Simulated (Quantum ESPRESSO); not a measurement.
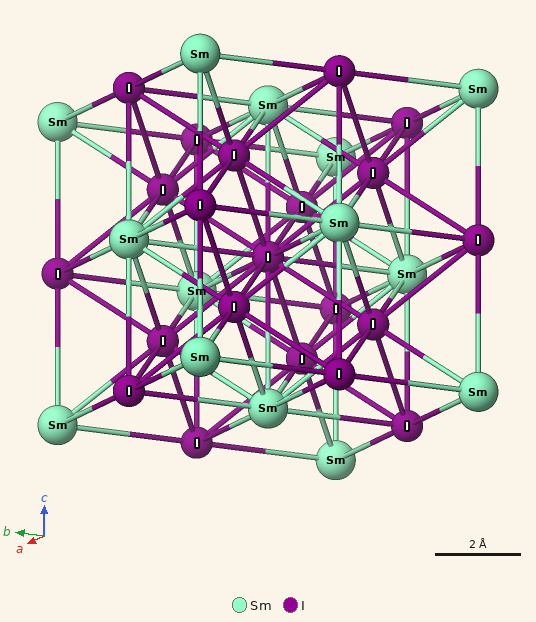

*The structure as given in the input (ball-and-stick view of the cell 4 times as large as that of the calculation, set on its symmetry axes, seen at an oblique angle).*

**SmI₃: projected density-of-states run**

The run: projected density-of-states run of SmI₃ (Fm-3m, 4 atoms in the cell). Method and program: Kohn-Sham DFT of a periodic cell, LDA, DFT+U, SSSP 1.3 efficiency PBE, no spin polarisation (Quantum ESPRESSO 7.5).

The structure was built on a prototype by a generator; it need not be a known phase. The run did not end well.

Input file
```
&CONTROL
  calculation = 'scf'
  prefix = 'pwscf'
  outdir = './tmp'
  pseudo_dir = './pseudo'
  tprnfor = .true.
  disk_io = 'low'
/
&SYSTEM
  ibrav = 0
  nat = 4
  ntyp = 2
  ecutwfc = 55
  ecutrho = 440
  nbnd = 30
  input_dft = 'pz'
  occupations = 'smearing'
  smearing = 'gaussian'
  degauss = 0.00367493
  nosym = .true.
/
&ELECTRONS
  conv_thr = 1d-06
  electron_maxstep = 100
  mixing_beta = 0.3
  mixing_ndim = 12
  startingpot = 'file'
  mixing_fixed_ns = 8
/
ATOMIC_SPECIES
Sm   150.3600 Sm.paw.z_16.atompaw.wentzcovitch.v1.2.upf
I    126.9045 I.pbe-n-kjpaw_psl.0.2.UPF
CELL_PARAMETERS angstrom
   0.0000000000    3.7109702700    3.7109702700
   3.7109702700    0.0000000000    3.7109702700
   3.7109702700    3.7109702700    0.0000000000
ATOMIC_POSITIONS crystal
Sm     0.0000000000    0.0000000000    0.0000000000
I      0.5000000000    0.5000000000    0.5000000000
I      0.2500000000    0.2500000000    0.2500000000
I      0.7500000000    0.7500000000    0.7500000000
K_POINTS automatic
3 3 3 0 0 0
HUBBARD {ortho-atomic}
U Sm-4f 6.0
```

File start.in
```
&CONTROL
  calculation = 'scf'
  prefix = 'pwscf'
  outdir = './tmp'
  pseudo_dir = './pseudo'
  disk_io = 'nowf'
/
&SYSTEM
  ibrav = 0
  nat = 4
  ntyp = 2
  ecutwfc = 55
  ecutrho = 440
  nbnd = 30
  input_dft = 'pz'
  occupations = 'smearing'
  smearing = 'gaussian'
  degauss = 0.00367493
  nosym = .true.
/
&ELECTRONS
  conv_thr = 1d-06
  electron_maxstep = 1
  mixing_beta = 0.3
  mixing_ndim = 12
  scf_must_converge = .false.
/
ATOMIC_SPECIES
Sm   150.3600 Sm.paw.z_16.atompaw.wentzcovitch.v1.2.upf
I    126.9045 I.pbe-n-kjpaw_psl.0.2.UPF
CELL_PARAMETERS angstrom
   0.0000000000    3.7109702700    3.7109702700
   3.7109702700    0.0000000000    3.7109702700
   3.7109702700    3.7109702700    0.0000000000
ATOMIC_POSITIONS crystal
Sm     0.0000000000    0.0000000000    0.0000000000
I      0.5000000000    0.5000000000    0.5000000000
I      0.2500000000    0.2500000000    0.2500000000
I      0.7500000000    0.7500000000    0.7500000000
K_POINTS automatic
3 3 3 0 0 0
HUBBARD {ortho-atomic}
U Sm-4f 6.0
```

Launched with:
```bash
OMP_NUM_THREADS=1 pw.x -in start.in > start.out
cp occup.txt tmp/pwscf.save/occup.txt
OMP_NUM_THREADS=1 pw.x -in pw.in > pw.out
```

The program's output
```
This program is part of the open-source Quantum ESPRESSO suite
     for quantum simulation of materials; please cite
         "P. Giannozzi et al., J. Phys.:Condens. Matter 21 395502 (2009);
         "P. Giannozzi et al., J. Phys.:Condens. Matter 29 465901 (2017);
         "P. Giannozzi et al., J. Chem. Phys. 152 154105 (2020);
          URL
     in publications or presentations arising from this work. More details at

     file Sm.paw.z_16.atompaw.wentzcovitch.v1.2.upf: wavefunction(s)  6S 0P 5D 0D 4F 0F renormalized

     IMPORTANT: XC functional enforced from input :
     Exchange-correlation= PZ
                           (   1   1   0   0   0   0   0)
     Any further DFT definition will be discarded
     Please, verify this is what you really want

     G-vector sticks info
     --------------------
     sticks:   dense  smooth     PW     G-vecs:    dense   smooth      PW
     Sum        2989    1495    421               107395    38157    5769

     Using Slab Decomposition

     bravais-lattice index     =            0
     lattice parameter (alat)  =       9.9175  a.u.
     unit-cell volume          =     689.7457 (a.u.)^3
     number of atoms/cell      =            4
     number of atomic types    =            2
     number of electrons       =        37.00
     number of Kohn-Sham states=           30
     kinetic-energy cutoff     =      55.0000  Ry
     charge density cutoff     =     440.0000  Ry
     scf convergence threshold =      1.0E-06
     mixing beta               =       0.3000
     number of iterations used =           12  plain     mixing
     Exchange-correlation= PZ
                           (   1   1   0   0   0   0   0)
     Hubbard projectors: ortho-atomic
     Hubbard parameters of DFT+U (Dudarev formulation) in eV:
     U(Sm-4f) =  6.0000

     Internal variables: lda_plus_u =T, lda_plus_u_kind = 0

     Internal variables: orbital_resolved =F, hub_pot_fix =F, apply_U = F

     celldm(1)=   9.917480  celldm(2)=   0.000000  celldm(3)=   0.000000
     celldm(4)=   0.000000  celldm(5)=   0.000000  celldm(6)=   0.000000

     crystal axes: (cart. coord. in units of alat)
               a(1) = (   0.000000   0.707107   0.707107 )
               a(2) = (   0.707107   0.000000   0.707107 )
               a(3) = (   0.707107   0.707107   0.000000 )

     reciprocal axes: (cart. coord. in units 2 pi/alat)
               b(1) = ( -0.707107  0.707107  0.707107 )
               b(2) = (  0.707107 -0.707107  0.707107 )
               b(3) = (  0.707107  0.707107 -0.707107 )

     PseudoPot. # 1 for Sm read from file:
     Sm.paw.z_16.atompaw.wentzcovitch.v1.2.upf
     Pseudo is Projector augmented-wave + core cor, Zval = 16.0
     Generated using ATOMPAW code
     Shape of augmentation charge: BESSEL
     Using radial grid of 1107 points,  8 beta functions with:
                l(1) =   0
                l(2) =   0
                l(3) =   1
                l(4) =   1
                l(5) =   2
                l(6) =   2
                l(7) =   3
                l(8) =   3
     Q(r) pseudized with 0 coefficients

     PseudoPot. # 2 for I  read from file:
     I.pbe-n-kjpaw_psl.0.2.UPF
     Pseudo is Projector augmented-wave + core cor, Zval =  7.0
     Generated using "atomic" code by A. Dal Corso  v.5.0.99 svn rev. 10869
     Shape of augmentation charge: PSQ
     Using radial grid of 1247 points,  4 beta functions with:
                l(1) =   0
                l(2) =   0
                l(3) =   1
                l(4) =   1
     Q(r) pseudized with 0 coefficients

     atomic species   valence    mass     pseudopotential
     Sm               16.00   150.36000     Sm( 1.00)
     I                 7.00   126.90450     I ( 1.00)

     No symmetry found

   Cartesian axes

     site n.     atom                  positions (alat units)
         1        Sm     tau(   1) = (   0.0000000   0.0000000   0.0000000  )
         2        I      tau(   2) = (   0.7071068   0.7071068   0.7071068  )
         3        I      tau(   3) = (   0.3535534   0.3535534   0.3535534  )
         4        I      tau(   4) = (   1.0606602   1.0606602   1.0606602  )

     number of k points=    14  Gaussian smearing, width (Ry)=  0.0037
                       cart. coord. in units 2pi/alat
        k(    1) = (   0.0000000   0.0000000   0.0000000), wk =   0.0740741
        k(    2) = (   0.2357023   0.2357023  -0.2357023), wk =   0.1481481
        k(    3) = (   0.2357023  -0.2357023   0.2357023), wk =   0.1481481
        k(    4) = (   0.4714045   0.0000000  -0.0000000), wk =   0.1481481
        k(    5) = (  -0.0000000  -0.4714045   0.4714045), wk =   0.1481481
        k(    6) = (  -0.2357023   0.2357023   0.2357023), wk =   0.1481481
        k(    7) = (   0.0000000   0.4714045  -0.0000000), wk =   0.1481481
        k(    8) = (  -0.4714045  -0.0000000   0.4714045), wk =   0.1481481
        k(    9) = (   0.0000000   0.0000000   0.4714045), wk =   0.1481481
        k(   10) = (   0.2357023   0.2357023   0.2357023), wk =   0.1481481
        k(   11) = (  -0.2357023  -0.2357023   0.7071068), wk =   0.1481481
        k(   12) = (  -0.4714045   0.4714045  -0.0000000), wk =   0.1481481
        k(   13) = (  -0.2357023   0.7071068  -0.2357023), wk =   0.1481481
        k(   14) = (  -0.7071068   0.2357023   0.2357023), wk =   0.1481481

     Dense  grid:   107395 G-vectors     FFT dimensions: (  72,  72,  72)

     Smooth grid:    38157 G-vectors     FFT dimensions: (  48,  48,  48)

     The initial density is read from file :
     ./tmp/pwscf.save/charge-density

     Number of Hubbard iterations with fixed ns =  8

     STARTING HUBBARD OCCUPATIONS:

     =================== HUBBARD OCCUPATIONS ===================
     ------------------------ ATOM    1 ------------------------
     Tr[ns(  1)] =   5.00000
     eigenvalues:
      -0.000 -0.000  0.000  0.000  0.500  1.000  1.000
     eigenvectors (columns):
      -0.363  0.190 -0.255 -0.277  0.528  0.166  0.619
       0.207 -0.016 -0.309 -0.596  0.111 -0.680 -0.180
      -0.294  0.700  0.206 -0.284 -0.543 -0.052  0.048
       0.330 -0.124  0.778 -0.439  0.189  0.122  0.161
      -0.379  0.281  0.346  0.244  0.558 -0.281 -0.457
      -0.390 -0.272 -0.115 -0.485 -0.023  0.500 -0.524
      -0.578 -0.553  0.241  0.022 -0.257 -0.405  0.268
     occupation matrix ns (before diag.):
       0.551 -0.195 -0.123  0.170 -0.182 -0.248  0.031
      -0.195  0.500 -0.003 -0.102  0.304 -0.247  0.213
      -0.123 -0.003  0.152 -0.050 -0.159 -0.045  0.104
       0.170 -0.102 -0.050  0.059 -0.055 -0.025 -0.031
      -0.182  0.304 -0.159 -0.055  0.443  0.093 -0.081
      -0.248 -0.247 -0.045 -0.025  0.093  0.525 -0.340
       0.031  0.213  0.104 -0.031 -0.081 -0.340  0.269

     Number of occupied Hubbard levels =    5.0000

     Atomic wfc used for Hubbard projectors are orthogonalized

     Starting wfcs are   44 randomized atomic wfcs

     Self-consistent Calculation

     iteration #  1     ecut=    55.00 Ry     beta= 0.30
     Davidson diagonalization with overlap
     c_bands:  4 eigenvalues not converged
     c_bands:  2 eigenvalues not converged
     c_bands:  2 eigenvalues not converged
     ethr =  1.00E-05,  avg # of iterations = 38.1

     =================== HUBBARD OCCUPATIONS ===================
     ------------------------ ATOM    1 ------------------------
     Tr[ns(  1)] =   0.05033
     eigenvalues:
       0.002  0.002  0.003  0.003  0.005  0.005  0.005
     eigenvectors (columns):
       0.153 -0.969 -0.177 -0.041 -0.003  0.032  0.068
      -0.282  0.005 -0.537 -0.065  0.229  0.062 -0.756
       0.513  0.125 -0.331 -0.002  0.378 -0.677  0.105
      -0.003  0.035 -0.008  0.022  0.810  0.506  0.292
       0.071 -0.041  0.012  0.989  0.004  0.022 -0.117
       0.401 -0.096  0.678 -0.107  0.221 -0.008 -0.557
       0.685  0.185 -0.332 -0.055 -0.314  0.530 -0.066
     occupation matrix ns (before diag.):
       0.002 -0.000 -0.000  0.000 -0.000 -0.000  0.000
      -0.000  0.004 -0.000 -0.000  0.000  0.001  0.000
      -0.000 -0.000  0.004 -0.000 -0.000 -0.000 -0.001
       0.000 -0.000 -0.000  0.005 -0.000 -0.000  0.000
      -0.000  0.000 -0.000 -0.000  0.003  0.000 -0.000
      -0.000  0.001 -0.000 -0.000  0.000  0.003 -0.000
       0.000  0.000 -0.001  0.000 -0.000 -0.000  0.003

     Number of occupied Hubbard levels =    0.0503

     RESET ns to initial values (iter <= mixing_fixed_ns)

     total energy              =   -1672.98929442 Ry
     estimated scf accuracy    <     180.45722415 Ry

     iteration #  2     ecut=    55.00 Ry     beta= 0.30
     Davidson diagonalization with overlap
     ethr =  1.00E-02,  avg # of iterations =  4.8

     RESET ns to initial values (iter <= mixing_fixed_ns)

     total energy              =   -1683.11440407 Ry
     estimated scf accuracy    <      14.45663150 Ry

     iteration #  3     ecut=    55.00 Ry     beta= 0.30
     Davidson diagonalization with overlap
     ethr =  1.00E-02,  avg # of iterations =  3.0

     RESET ns to initial values (iter <= mixing_fixed_ns)

     total energy              =   -1663.00998173 Ry
     estimated scf accuracy    <     123.42876277 Ry

     iteration #  4     ecut=    55.00 Ry     beta= 0.30
     Davidson diagonalization with overlap
     ethr =  1.00E-02,  avg # of iterations =  6.5

     RESET ns to initial values (iter <= mixing_fixed_ns)

     total energy              =   -1692.61324945 Ry
     estimated scf accuracy    <      30.98027118 Ry

     iteration #  5     ecut=    55.00 Ry     beta= 0.30
     Davidson diagonalization with overlap
     ethr =  1.00E-02,  avg # of iterations =  3.6

     RESET ns to initial values (iter <= mixing_fixed_ns)

     total energy              =   -1689.92634363 Ry
     estimated scf accuracy    <      12.76066327 Ry

     iteration #  6     ecut=    55.00 Ry     beta= 0.30
     Davidson diagonalization with overlap
     ethr =  1.00E-02,  avg # of iterations =  3.6

     RESET ns to initial values (iter <= mixing_fixed_ns)

     total energy              =   -1691.84498721 Ry
     estimated scf accuracy    <       0.56662293 Ry

     iteration #  7     ecut=    55.00 Ry     beta= 0.30
     Davidson diagonalization with overlap
     ethr =  1.53E-03,  avg # of iterations =  2.1

     RESET ns to initial values (iter <= mixing_fixed_ns)

     total energy              =   -1691.95316834 Ry
     estimated scf accuracy    <       0.42697787 Ry

     iteration #  8     ecut=    55.00 Ry     beta= 0.30
     Davidson diagonalization with overlap
     ethr =  1.15E-03,  avg # of iterations =  1.1

     RESET ns to initial values (iter <= mixing_fixed_ns)

     total energy              =   -1691.98544877 Ry
     estimated scf accuracy    <       0.20353093 Ry

     iteration #  9     ecut=    55.00 Ry     beta= 0.30
     Davidson diagonalization with overlap
     ethr =  5.50E-04,  avg # of iterations =  1.7

     total energy              =   -1692.03633095 Ry
     estimated scf accuracy    <       0.65673048 Ry

     iteration # 10     ecut=    55.00 Ry     beta= 0.30
     Davidson diagonalization with overlap
     ethr =  5.50E-04,  avg # of iterations =  1.0

     total energy              =   -1691.75458185 Ry
     estimated scf accuracy    <       0.66006539 Ry

[... 80 further cycles ...]
     iteration # 91     ecut=    55.00 Ry     beta= 0.30
     Davidson diagonalization with overlap
     ethr =  6.75E-08,  avg # of iterations =  1.2

     total energy              =   -1691.96151970 Ry
     estimated scf accuracy    <       0.00002810 Ry

     iteration # 92     ecut=    55.00 Ry     beta= 0.30
     Davidson diagonalization with overlap
     ethr =  6.75E-08,  avg # of iterations =  2.0

     total energy              =   -1691.96143542 Ry
     estimated scf accuracy    <       0.00003145 Ry

     iteration # 93     ecut=    55.00 Ry     beta= 0.30
     Davidson diagonalization with overlap
     ethr =  6.75E-08,  avg # of iterations =  2.1

     total energy              =   -1691.96155104 Ry
     estimated scf accuracy    <       0.00004826 Ry

     iteration # 94     ecut=    55.00 Ry     beta= 0.30
     Davidson diagonalization with overlap
     ethr =  6.75E-08,  avg # of iterations =  1.4

     total energy              =   -1691.96139803 Ry
     estimated scf accuracy    <       0.00004327 Ry

     iteration # 95     ecut=    55.00 Ry     beta= 0.30
     Davidson diagonalization with overlap
     ethr =  6.75E-08,  avg # of iterations =  2.0

     total energy              =   -1691.96143511 Ry
     estimated scf accuracy    <       0.00004426 Ry

     iteration # 96     ecut=    55.00 Ry     beta= 0.30
     Davidson diagonalization with overlap
     ethr =  6.75E-08,  avg # of iterations =  2.0

     total energy              =   -1691.96157699 Ry
     estimated scf accuracy    <       0.00003583 Ry

     iteration # 97     ecut=    55.00 Ry     beta= 0.30
     Davidson diagonalization with overlap
     ethr =  6.75E-08,  avg # of iterations =  1.0

     total energy              =   -1691.96153492 Ry
     estimated scf accuracy    <       0.00003268 Ry

     iteration # 98     ecut=    55.00 Ry     beta= 0.30
     Davidson diagonalization with overlap
     ethr =  6.75E-08,  avg # of iterations =  2.0

     total energy              =   -1691.96165635 Ry
     estimated scf accuracy    <       0.00002920 Ry

     iteration # 99     ecut=    55.00 Ry     beta= 0.30
     Davidson diagonalization with overlap
     ethr =  6.75E-08,  avg # of iterations =  2.7

     total energy              =   -1691.96175889 Ry
     estimated scf accuracy    <       0.00002552 Ry

     iteration #100     ecut=    55.00 Ry     beta= 0.30
     Davidson diagonalization with overlap
     ethr =  6.75E-08,  avg # of iterations =  2.6

     total energy              =   -1691.96192773 Ry
     estimated scf accuracy    <       0.00002605 Ry

     End of self-consistent calculation

     convergence NOT achieved after 100 iterations: stopping

=------------------------------------------------------------------------------=
   JOB DONE.
=------------------------------------------------------------------------------=
```

File start.out
```
[... set-up as in the main run ...]
     Self-consistent Calculation

     iteration #  1     ecut=    55.00 Ry     beta= 0.30
     Davidson diagonalization with overlap
     ethr =  1.00E-02,  avg # of iterations =  5.9

     =================== HUBBARD OCCUPATIONS ===================
     ------------------------ ATOM    1 ------------------------
     Tr[ns(  1)] =  10.47121
     eigenvalues:
       0.352  0.386  0.815  0.862  0.901  0.956  0.964
     eigenvectors (columns):
       0.434 -0.062  0.442  0.176  0.739 -0.184  0.026
       0.000  0.556 -0.318  0.437  0.226  0.304 -0.506
       0.263 -0.473 -0.329 -0.468  0.158  0.094 -0.589
      -0.156  0.392  0.078 -0.274 -0.041 -0.787 -0.347
       0.774  0.348  0.168 -0.166 -0.457  0.118  0.000
      -0.318  0.001  0.743 -0.143 -0.115  0.376 -0.415
      -0.132  0.435 -0.095 -0.661  0.391  0.301  0.323
     occupation matrix ns (before diag.):
       0.780  0.023 -0.064  0.056 -0.180  0.044  0.051
       0.023  0.747  0.154 -0.108 -0.090  0.042 -0.121
      -0.064  0.154  0.752  0.124 -0.025  0.082  0.100
       0.056 -0.108  0.124  0.846 -0.012 -0.041 -0.125
      -0.180 -0.090 -0.025 -0.012  0.507  0.126 -0.023
       0.044  0.042  0.082 -0.041  0.126  0.816 -0.023
       0.051 -0.121  0.100 -0.125 -0.023 -0.023  0.788

     Number of occupied Hubbard levels =   10.4712

[... levels at each k point ...]
     the Fermi energy is     9.7265 ev

!    total energy              =   -1671.06484402 Ry
     total all-electron energy =    -43233.057181 Ry
     estimated scf accuracy    <      16.94117109 Ry
     smearing contrib. (-TS)   =      -0.00346655 Ry
     internal energy E=F+TS    =   -1671.06137747 Ry

     The total energy is F=E-TS. E is the sum of the following terms:
     one-electron contribution =     -92.72701405 Ry
     hartree contribution      =     119.97192732 Ry
     xc contribution           =    -147.32410313 Ry
     ewald contribution        =    -193.57974867 Ry
     Hubbard energy            =       0.39725101 Ry
     one-center paw contrib.   =   -1357.79968995 Ry

     convergence has been achieved in   1 iterations

=------------------------------------------------------------------------------=
   JOB DONE.
=------------------------------------------------------------------------------=
```

File occup.txt
```
 0.5506 -0.1951 -0.1227  0.1702 -0.1824 -0.2477  0.0310
-0.1951  0.5003 -0.0032 -0.1017  0.3041 -0.2466  0.2126
-0.1227 -0.0032  0.1525 -0.0501 -0.1586 -0.0448  0.1037
 0.1702 -0.1017 -0.0501  0.0589 -0.0553 -0.0255 -0.0306
-0.1824  0.3041 -0.1586 -0.0553  0.4434  0.0928 -0.0806
-0.2477 -0.2466 -0.0448 -0.0255  0.0928  0.5253 -0.3403
 0.0310  0.2126  0.1037 -0.0306 -0.0806 -0.3403  0.2690
 0.0000  0.0000  0.0000  0.0000  0.0000  0.0000  0.0000
 0.0000  0.0000  0.0000  0.0000  0.0000  0.0000  0.0000
 0.0000  0.0000  0.0000  0.0000  0.0000  0.0000  0.0000
 0.0000  0.0000  0.0000  0.0000  0.0000  0.0000  0.0000
 0.0000  0.0000  0.0000  0.0000  0.0000  0.0000  0.0000
 0.0000  0.0000  0.0000  0.0000  0.0000  0.0000  0.0000
 0.0000  0.0000  0.0000  0.0000  0.0000  0.0000  0.0000
 0.0000  0.0000  0.0000  0.0000  0.0000  0.0000  0.0000
 0.0000  0.0000  0.0000  0.0000  0.0000  0.0000  0.0000
 0.0000  0.0000  0.0000  0.0000  0.0000  0.0000  0.0000
 0.0000  0.0000  0.0000  0.0000  0.0000  0.0000  0.0000
 0.0000  0.0000  0.0000  0.0000  0.0000  0.0000  0.0000
 0.0000  0.0000  0.0000  0.0000  0.0000  0.0000  0.0000
 0.0000  0.0000  0.0000  0.0000  0.0000  0.0000  0.0000
 0.0000  0.0000  0.0000  0.0000  0.0000  0.0000  0.0000
 0.0000  0.0000  0.0000  0.0000  0.0000  0.0000  0.0000
 0.0000  0.0000  0.0000  0.0000  0.0000  0.0000  0.0000
 0.0000  0.0000  0.0000  0.0000  0.0000  0.0000  0.0000
 0.0000  0.0000  0.0000  0.0000  0.0000  0.0000  0.0000
 0.0000  0.0000  0.0000  0.0000  0.0000  0.0000  0.0000
 0.0000  0.0000  0.0000  0.0000  0.0000  0.0000  0.0000
```

Outcome

```csv
quantity,value
outcome,not converged
space group (tolerance 0.01 Å),Fm-3m (225)
hardware,"1 thread of Intel Xeon (Sapphire Rapids), 16 GiB of memory available, shared host"
wall time,8.3 min
peak memory,1 GiB
```

What went wrong

The run did not converge. Its last values are not results. The record of the run, not the program, notes: potentials made for another functional; negative rho. Points of doubt noted for this run: coarse mesh; potentials made for another functional.
